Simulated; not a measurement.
# H₄OSSi···HF: what the fields show

| atom | x (Å) | y (Å) | z (Å) |
| --- | --- | --- | --- |
| Si | 0.2583 | -0.4666 | -0.3080 |
| F | -0.4536 | -0.5536 | 2.4055 |
| H | 1.0180 | -0.1842 | -1.5726 |
| H | 0.1027 | 0.8157 | 0.4215 |
| O | -1.2914 | -1.0440 | -0.5949 |
| H | -1.3116 | -1.9185 | -1.0382 |
| S | 1.5793 | -1.9199 | 0.6182 |
| H | 0.6984 | -2.3611 | 1.5561 |
| H | 0.4752 | -0.4092 | 2.4275 |

Not at a stationary point (largest force 0.8 eV/Å).

Theory: RKS BLYP/6-31G*.

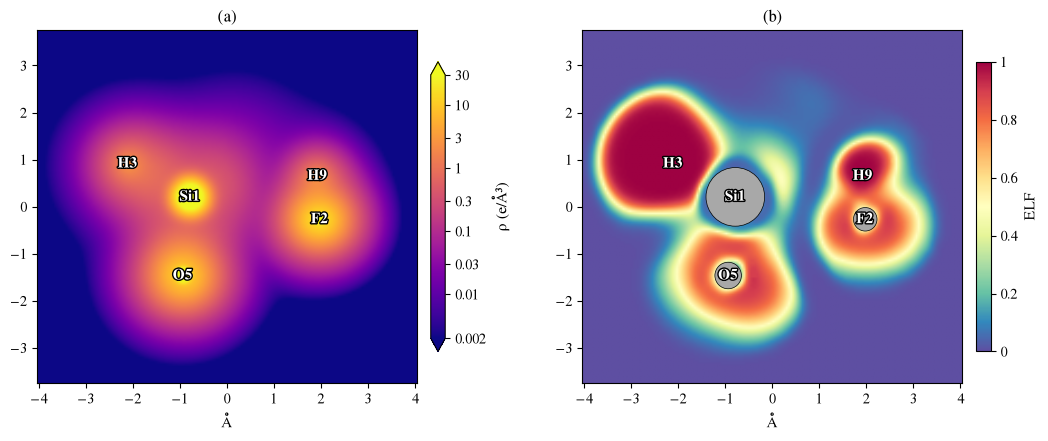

Figure 1. (a) total electron density; (b) electron localisation function on the plane of atoms H3, Si1 and O5. Grey discs cover the atomic cores in the ELF map.

### Read the bonding off the picture.

- The plane passes through Si, F, H and O nuclei.
- Si1···F2 (2.81 Å): the density falls to about 0.11 e/Å³ on the way; the ELF dips to about 0.05 between them.
- Si–O (1.68 Å): ρ at the midpoint is about 1.1 e/Å³; the ELF peaks at about 0.85 between the atoms (a shared but strongly polarised pair).
- F–H (0.94 Å): the density is about 4.3 e/Å³ at the midpoint; the ELF climbs to about 1 towards the hydrogen, as it does in any bond to H (a covalent bond by its length).
- Si–H (1.50 Å): ρ at the midpoint is about 0.79 e/Å³; the ELF climbs to about 1 towards the hydrogen.
- The ELF also peaks beside F2, away from the bonds: lone-pair regions.

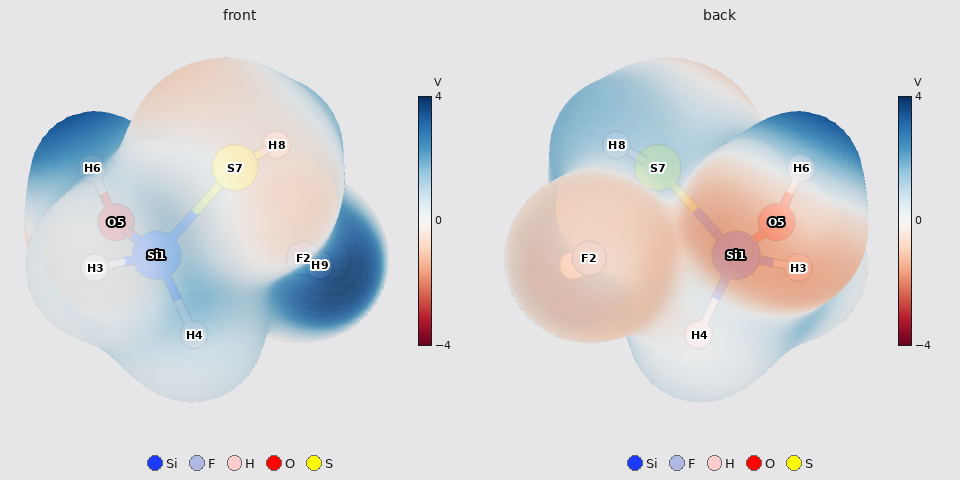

Figure 2. The electrostatic potential painted on the density surface at 0.004 e/bohr³, seen from the front and from behind; red is negative and blue positive.

### Where is the surface potential most negative and most positive?

The most negative region (about −1.6 V) lies over O5, the most positive (about +3.7 V) over H9. O5 is a likely acceptor of a hydrogen bond.

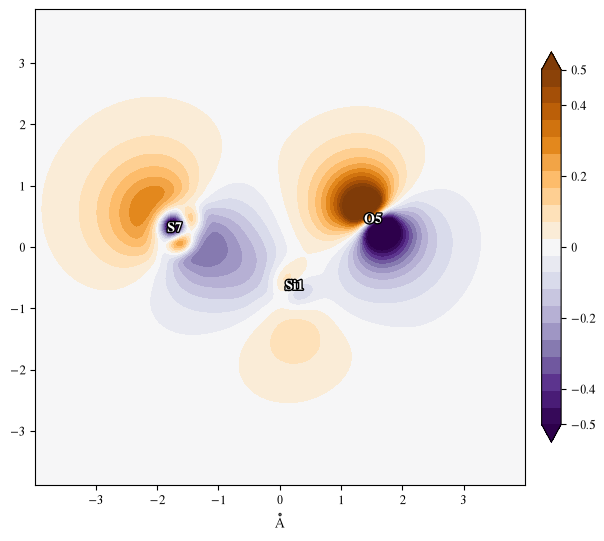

Figure 3. The HOMO−1 on the plane of atoms O5, Si1 and S7 (values in Å⁻³ᐟ²; the overall sign is arbitrary).

### Where does this orbital lie, and at what energy?

Its weight (Hirshfeld) is mainly on O5 (about 50 %), S7 (about 25 %), Si1 (about 10 %) and H3 (about 10 %); largely a combination of lone pairs on O5 and S7. Its energy is −7.03 eV.

Timing: the BLYP/6-31G* relaxation behind this (9 atoms in its input) took 63 s on one thread of Arm Neoverse V1, with a peak memory of 0.14 GiB. Launch command: `dft run input.yaml --threads 1 --pin off --max-ram 2048MiB --backend cpu --events-out ev --progress --plain --runs-dir out`. The host was shared with other jobs. The program was a development build.
